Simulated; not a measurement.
# Geometry relaxation of C₂HFGe

System: C₂HFGe.
Method: PBE0/def2-SVP, RKS.

Figures and captions count atoms from 1; the log counts them from 0 in places.

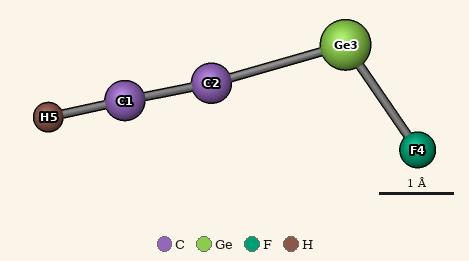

Fig. 1: The starting structure (ball-and-stick view, seen on its broad side; atoms are numbered from 1 in the order of the input). Sticks mark near contacts. Bond lengths as drawn: C–C 1.21 Å, C–Ge 1.89 Å, C–H 1.07 Å and F–Ge 1.73 Å.

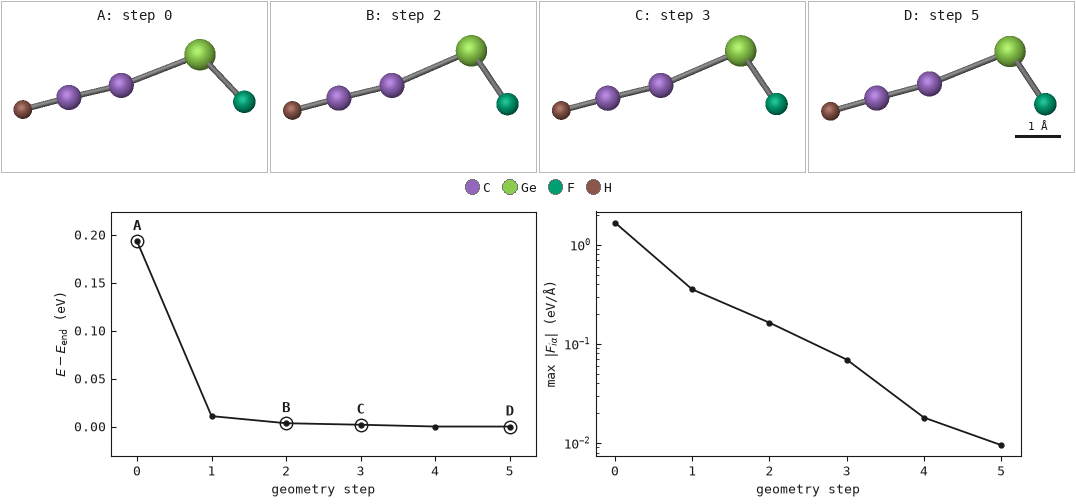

Fig. 2: Frames of the relaxation (ball-and-stick view, seen at a tilt) above the curves, on which the letters mark them (the first geometry is step 0 here and step 1 in the log).

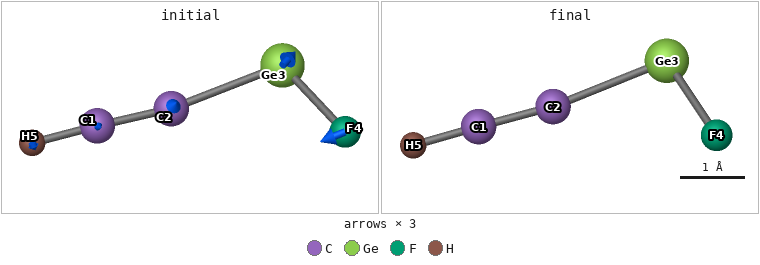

Fig. 3: Before (left) and after (right) the relaxation, at one scale (ball-and-stick view, seen at a tilt). The blue arrows give the displacements, magnified 3 times. The energy falls by 0.193 eV in 5 geometry steps. The largest force component goes from 1.7 to 0.0095 eV/Å. F4 moves most after the best rigid fit: 0.14 Å. Largest moves by element: F 0.14 Å, Ge 0.13 Å, C 0.10 Å, H 0.05 Å. Among the contacts that change: C2–Ge3 1.892 → 1.951 Å, Ge3–F4 1.728 → 1.757 Å, C1–C2 1.206 → 1.223 Å, C1–H5 1.067 → 1.077 Å. Among the angles that change: C2–Ge3–F4 108.5° → 96.6°. (Atoms are counted from 1 in the order of the input.)

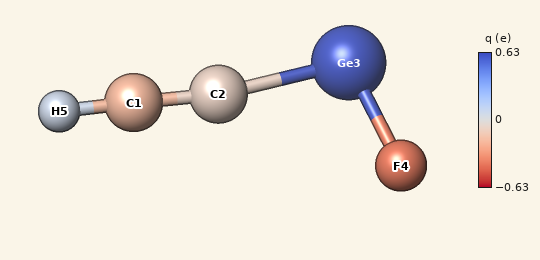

Fig. 4: Mulliken charges, as the colour of each atom (ball-and-stick view, seen at a tilt; atoms are numbered from 1 in the order of the input). By element: C −0.19 to −0.08, Ge +0.60, F −0.40 and H +0.06 e.

The input and output of the run follow.

**Input**
```yaml
crystal:
  periodic: [false, false, false]
  atoms:
    - {symbol: C, position_ang: [-0.190100, 0.518400, 1.692900]}
    - {symbol: C, position_ang: [-0.131400, 0.204200, 0.530300]}
    - {symbol: Ge, position_ang: [-0.289600, -0.139700, -1.323100]}
    - {symbol: F, position_ang: [1.142900, 0.424100, -2.108200]}
    - {symbol: H, position_ang: [-0.213200, 0.779700, 2.727000]}
basis:
  gaussian: {orbitals: def2-SVP}
hamiltonian: {xc: {name: PBE0}}
relax: {}
```

Launch command:
```bash
dft run input.yaml --threads 1 --pin off --max-ram 3480MiB --events-out events.jsonl --progress --plain --runs-dir runs
```

**Output**
```
The last accepted step is kept in runs//last_step.txt (removed where the run ends without a failure and the disk answers)
Functional definition: PBE0
  name "PBE0"
  parameter a = 0.25
  parameter kappa = 0.804
  parameter beta = 0.06672455060314922
  exchange = (1 - a)*pbe_x(kappa = kappa, mu = beta*pi^2/3) + a*exact_x
  correlation = pbe_c(beta = beta)
858 factors; integrals over basis functions are off by at most 3.9e-4 eV
mean field evaluation 1: about -61295.0483 eV, gradient 4.8e1 eV
mean field evaluation 2: about -61288.0425 eV, gradient 7.6e1 eV
mean field evaluation 4: about -61300.2605 eV, gradient 7.1e0 eV
mean field evaluation 8: about -61300.3988 eV, gradient 5.8e-1 eV
mean field evaluation 16: about -61300.3998 eV, gradient 3.3e-5 eV
mean field -61300.39980242 eV, -2252.7481418357 hartree, gradient 3.3e-5 eV, S^2 0.000000; 0 other end points of the search recorded, 0 dependent functions left out
the calculation of the forces begins
reference -61300.39982417 eV, -2252.7481426348 hartree; 27, 27 occupied and 52, 52 virtual orbitals, 858 factors
relax step   1: F+E_penalty+E_count = -61300.39980242 eV  Δ(F+E_penalty+E_count) = +0.000e0 eV  max|allowed force component| = 1.669e0 eV/Å  Δτ_max = 0.0000 Å  (27 SCF iters, accepted)
these checks for a lower state are left out or cut short: starts, cluster_reference, orbital_swaps, neighbouring_geometries, increment
858 factors; integrals over basis functions are off by at most 3.6e-4 eV
mean field -61300.58225264 eV, -2252.7548467575 hartree, gradient 2.3e-5 eV, S^2 0.000000; 0 other end points of the search recorded, 0 dependent functions left out
the calculation of the forces begins
reference -61300.58227402 eV, -2252.7548475431 hartree; 27, 27 occupied and 52, 52 virtual orbitals, 858 factors
relax step   2: F+E_penalty+E_count = -61300.58225264 eV  Δ(F+E_penalty+E_count) = -1.825e-1 eV  max|allowed force component| = 3.538e-1 eV/Å  Δτ_max = 0.1948 Å  (31 SCF iters, accepted)
these checks for a lower state are left out or cut short: starts, cluster_reference, orbital_swaps, neighbouring_geometries, increment
858 factors; integrals over basis functions are off by at most 3.6e-4 eV
mean field -61300.58966347 eV, -2252.7551191003 hartree, gradient 1.6e-5 eV, S^2 0.000000; 0 other end points of the search recorded, 0 dependent functions left out
the calculation of the forces begins
reference -61300.58968488 eV, -2252.7551198874 hartree; 27, 27 occupied and 52, 52 virtual orbitals, 858 factors
relax step   3: F+E_penalty+E_count = -61300.58966347 eV  Δ(F+E_penalty+E_count) = -7.411e-3 eV  max|allowed force component| = 1.633e-1 eV/Å  Δτ_max = 0.0544 Å  (32 SCF iters, accepted)
these checks for a lower state are left out or cut short: starts, cluster_reference, orbital_swaps, neighbouring_geometries, increment
858 factors; integrals over basis functions are off by at most 3.6e-4 eV
mean field evaluation 32: about -61300.5707 eV, gradient 1.6e0 eV
mean field -61300.59124758 eV, -2252.7551773154 hartree, gradient 1.7e-5 eV, S^2 0.000000; 0 other end points of the search recorded, 0 dependent functions left out
the calculation of the forces begins
reference -61300.59126902 eV, -2252.7551781033 hartree; 27, 27 occupied and 52, 52 virtual orbitals, 858 factors
relax step   4: F+E_penalty+E_count = -61300.59124758 eV  Δ(F+E_penalty+E_count) = -1.584e-3 eV  max|allowed force component| = 6.931e-2 eV/Å  Δτ_max = 0.0125 Å  (33 SCF iters, accepted)
these checks for a lower state are left out or cut short: starts, cluster_reference, orbital_swaps, neighbouring_geometries, increment
858 factors; integrals over basis functions are off by at most 3.8e-4 eV
mean field -61300.59310564 eV, -2252.7552455979 hartree, gradient 1.2e-5 eV, S^2 0.000000; 0 other end points of the search recorded, 0 dependent functions left out
the calculation of the forces begins
reference -61300.59312713 eV, -2252.7552463876 hartree; 27, 27 occupied and 52, 52 virtual orbitals, 858 factors
relax step   5: F+E_penalty+E_count = -61300.59310564 eV  Δ(F+E_penalty+E_count) = -1.858e-3 eV  max|allowed force component| = 1.802e-2 eV/Å  Δτ_max = 0.0476 Å  (32 SCF iters, accepted)
these checks for a lower state are left out or cut short: starts, cluster_reference, orbital_swaps, neighbouring_geometries, increment
858 factors; integrals over basis functions are off by at most 3.8e-4 eV
mean field -61300.59314495 eV, -2252.7552470424 hartree, gradient 1.7e-5 eV, S^2 0.000000; 0 other end points of the search recorded, 0 dependent functions left out
the calculation of the forces begins
reference -61300.59316643 eV, -2252.7552478319 hartree; 27, 27 occupied and 52, 52 virtual orbitals, 858 factors
relax step   6: F+E_penalty+E_count = -61300.59314495 eV  Δ(F+E_penalty+E_count) = -3.931e-5 eV  max|allowed force component| = 9.508e-3 eV/Å  Δτ_max = 0.0064 Å  (34 SCF iters, accepted)
858 factors; integrals over basis functions are off by at most 3.8e-4 eV
mean field evaluation 64: about -61300.5931 eV, gradient 9.1e-3 eV
mean field -61300.59314495 eV, -2252.7552470424 hartree, gradient 1.7e-5 eV, S^2 0.000000; 1 other end points of the search recorded, 0 dependent functions left out
the calculation of the forces begins
reference -61300.59316643 eV, -2252.7552478319 hartree; 27, 27 occupied and 52, 52 virtual orbitals, 858 factors
Total energy: -61300.59316643 eV, -2252.7552478319 hartree
Atom 0 at    -0.168939     0.528324     1.674318 Å, force    -0.000971     0.001631     0.009508 eV/Å
Atom 1 at    -0.140862     0.285040     0.476530 Å, force     0.000506     0.000025    -0.003513 eV/Å
Atom 2 at    -0.355910    -0.230156    -1.393142 Å, force    -0.000440    -0.000370     0.000530 eV/Å
Atom 3 at     1.158505     0.450824    -1.966513 Å, force     0.000642     0.000107    -0.000868 eV/Å
Atom 4 at    -0.174194     0.752669     2.727707 Å, force     0.000263    -0.001392    -0.005657 eV/Å
Dipole moment:    -0.318212    -0.109564     0.275328 e Å
```

**Trajectory as extended XYZ (Å, eV, eV/Å), 6 frames, from step=1 to step=6**
```
5
Properties=species:S:1:pos:R:3:forces:R:3 step=1 energy=-61300.39980
C    -0.1901    0.5184    1.6929   -0.0788   0.2559   1.3750
C    -0.1314    0.2042    0.5303    0.8961   0.1673  -0.7394
Ge   -0.2896   -0.1397   -1.3231   -1.6689  -0.9756  -1.2436
F     1.1429    0.4241   -2.1082    0.9340   0.4520   0.2135
H    -0.2132    0.7797    2.7270   -0.0825   0.1004   0.3945
5
Properties=species:S:1:pos:R:3:forces:R:3 step=2 energy=-61300.58225
C    -0.1601    0.5271    1.6573    0.0190  -0.1275  -0.1448
C    -0.1171    0.2145    0.4749   -0.1099   0.1165   0.3389
Ge   -0.3876   -0.2110   -1.3945    0.3538   0.1111  -0.2250
F     1.1597    0.4695   -1.9195   -0.2712  -0.1424  -0.0271
H    -0.1763    0.7866    2.7007    0.0084   0.0423   0.0580
5
Properties=species:S:1:pos:R:3:forces:R:3 step=3 energy=-61300.58966
C    -0.1664    0.5276    1.6730    0.0134  -0.0858  -0.0232
C    -0.1144    0.2286    0.4884    0.0158   0.1175   0.1019
Ge   -0.3684   -0.2037   -1.3900    0.0729  -0.0126  -0.1633
F     1.1579    0.4560   -1.9721   -0.1012  -0.0446   0.0665
H    -0.1901    0.7781    2.7195   -0.0009   0.0255   0.0181
5
Properties=species:S:1:pos:R:3:forces:R:3 step=4 energy=-61300.59125
C    -0.1664    0.5287    1.6749    0.0128  -0.0650   0.0177
C    -0.1132    0.2410    0.4877   -0.0158   0.0693  -0.0079
Ge   -0.3660   -0.2081   -1.3938    0.0094  -0.0167  -0.0149
F     1.1554    0.4529   -1.9736   -0.0083  -0.0059   0.0149
H    -0.1912    0.7721    2.7238    0.0020   0.0183  -0.0099
5
Properties=species:S:1:pos:R:3:forces:R:3 step=5 energy=-61300.59311
C    -0.1683    0.5277    1.6747   -0.0039  -0.0067  -0.0180
C    -0.1406    0.2787    0.4778    0.0037   0.0099   0.0092
Ge   -0.3570   -0.2278   -1.3948   -0.0028  -0.0021   0.0087
F     1.1589    0.4518   -1.9659    0.0013   0.0006   0.0020
H    -0.1744    0.7563    2.7270    0.0017  -0.0017  -0.0019
5
Properties=species:S:1:pos:R:3:forces:R:3 step=6 energy=-61300.59314
C    -0.1689    0.5283    1.6743   -0.0010   0.0016   0.0095
C    -0.1409    0.2850    0.4765    0.0005   0.0000  -0.0035
Ge   -0.3559   -0.2302   -1.3931   -0.0004  -0.0004   0.0005
F     1.1585    0.4508   -1.9665    0.0006   0.0001  -0.0009
H    -0.1742    0.7527    2.7277    0.0003  -0.0014  -0.0057
```

**Key numbers**

| quantity | value |
| --- | --- |
| outcome | converged |
| total energy | −2252.755248 hartree |
| basis functions | 79 |
| largest force | 0.010 eV/Å |
| SCF solution under orbital rotations | stable |
| dipole moment | 2.09 D |
| hardware | 1 thread of Arm Neoverse V1, 24 GiB of memory available, shared host |
| wall time | 22 s |
| peak memory | 0.15 GiB |
